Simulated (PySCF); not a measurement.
## Electronic structure of C9H8O in real space

```xyz
18

C    -4.3261    0.0038    0.4924
C    -3.1308   -0.0751    0.4114
C    -1.7219   -0.1686    0.3172
C    -0.9351    0.9794    0.3341
C     0.4420    0.8953    0.2434
C     1.0575   -0.3474    0.1323
O     2.4013   -0.5469    0.0346
C     3.2517    0.5730    0.0449
C     0.2696   -1.5013    0.1164
C    -1.1004   -1.4148    0.2080
H    -5.3706    0.0719    0.5635
H    -1.4074    1.9471    0.4189
H     1.0231    1.8040    0.2611
H     4.2622    0.1769   -0.0442
H     3.1662    1.1358    0.9804
H     3.0505    1.2403   -0.7998
H     0.7630   -2.4567    0.0312
H    -1.7037   -2.3104    0.1960
```

Geometry: GFN2-xTB.

The calculation used PBE0/pcSseg-1, SCF density, gas phase, non-relativistic (PySCF 2.14.0).

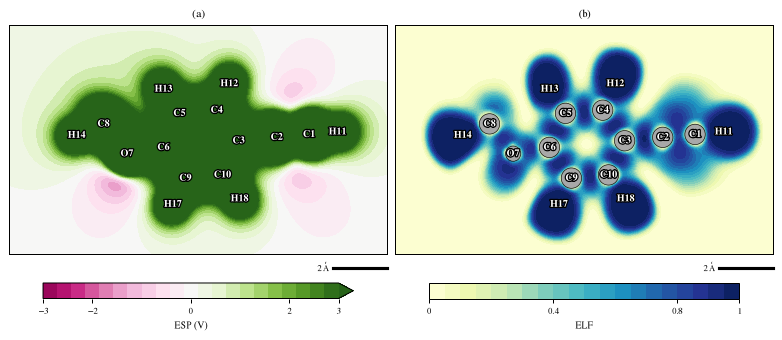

Figure 1. (a) molecular electrostatic potential; (b) ELF on the plane of atoms O7, C6 and C9. Grey discs cover the atomic cores in the ELF map.

Question: Interpret the plot.

Answer:
- The plane passes through C, O and H nuclei.
- C–C (1.20 Å): the ELF peaks at about 0.85 between the atoms: a multiple bond.
- C–O (1.36 Å): the ELF peaks at about 0.90 between the atoms (a shared but strongly polarised pair).
- C–H (1.05 Å): the ELF climbs to about 1 towards the hydrogen, as it does in any bond to H; a covalent bond by its length.
- C–C (1.38 Å): the ELF peaks at about 0.95 between the atoms, as expected for localised, covalent bonding.
- C–O (1.41 Å): the ELF peaks at about 0.90 between the atoms; a polar covalent bond.
- The ELF also peaks beside O7, away from the bonds: lone-pair regions.
- In this plane, outside the dense part of the molecule, the potential is most negative (−1.4 V) near O7.

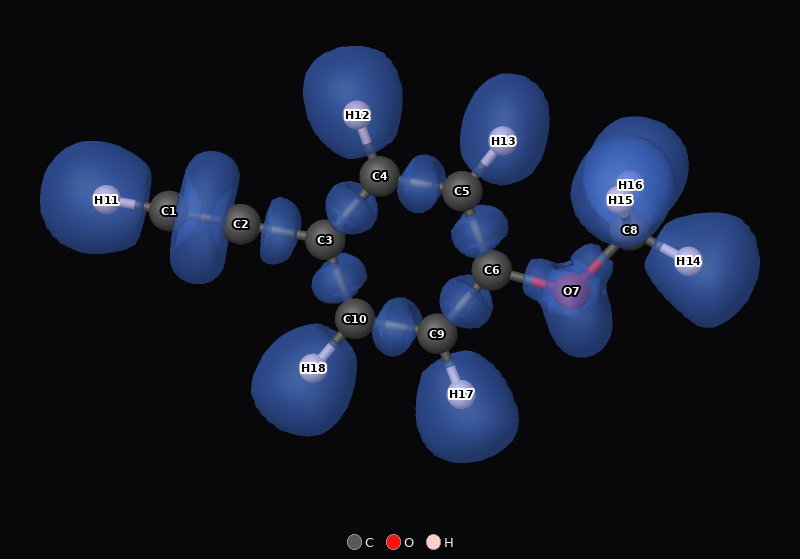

Figure 2. Isosurface of the electron localisation function at 0.75 (blue), seen across its widest extent. Only the valence region is drawn (cores and ρ < 0.01 e/Å³ removed).

Question: What do the ELF domains correspond to?

Answer: The ELF exceeds this value in eight regions between bonded C–C atoms (shared pairs), eight regions around hydrogen nuclei and one region on O in which the atom's valence shell and bonds are merged.

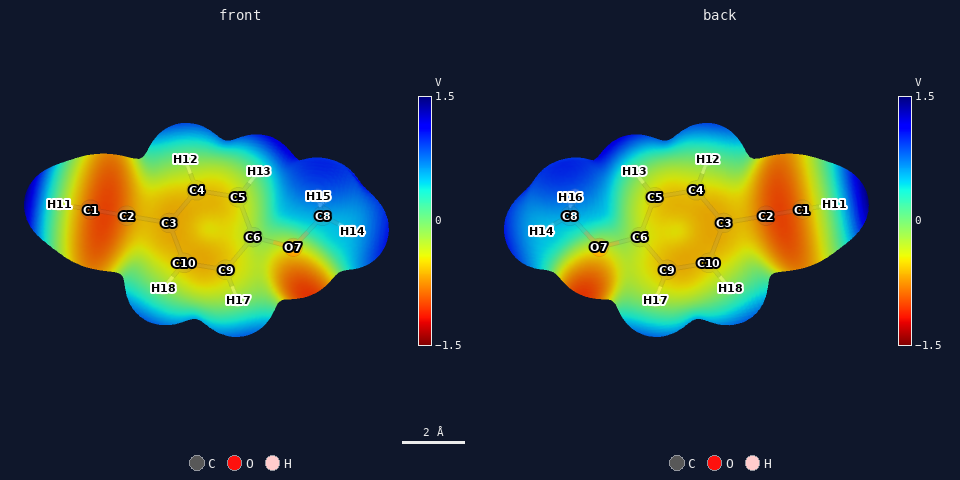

Figure 3. The molecular electrostatic potential painted on the density surface at 0.002 e/bohr³, seen from the front and from behind; red is negative and blue positive.

Question: Which sites attract a positive test charge, and which a negative one?

Answer: A positive charge is drawn to the negative regions and a negative charge to the positive ones. The most negative region (about −1.0 V) lies over C1, C2 and O7, the most positive (about +1.4 V) over H11.

Question: How polar is the molecule by this calculation?

Answer: Its dipole moment is 2.10 D.

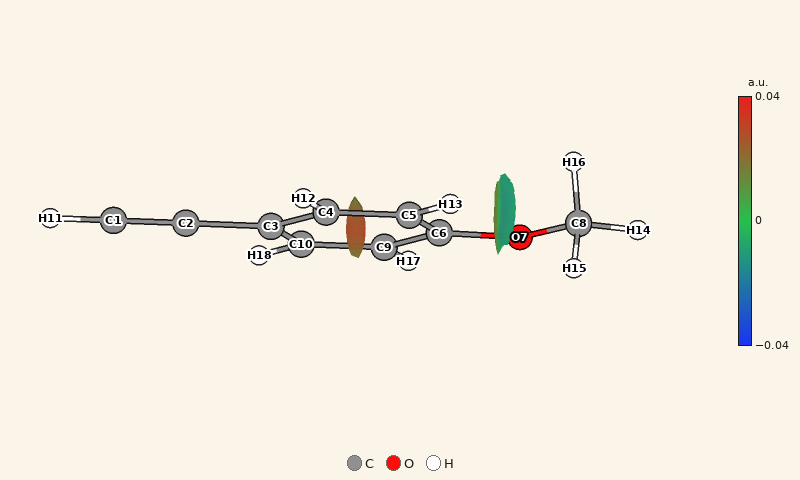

Figure 4. Non-covalent interaction (NCI) plot: the surface where the reduced density gradient is 0.5, for densities under 0.05 a.u., coloured by sign(λ₂)ρ; seen from one side.

Question: Which non-covalent interactions does the plot reveal?

Answer:
- Between H13 and C5 on one side and C8 and H15 on the other: a weak contact, attractive (blue-green) on one side and crowded (olive to red) on the other
- Inside the ring or cage of C3, C4, C5, C6, C9 and C10: steric crowding (red)

Time and hardware: the PBE0/pcSseg-1 NMR shielding run behind this (18 atoms in its input) took 45 s on one thread of Arm Neoverse V1, with a peak memory of 0.94 GiB. The host was shared with other jobs, which can slow a run.
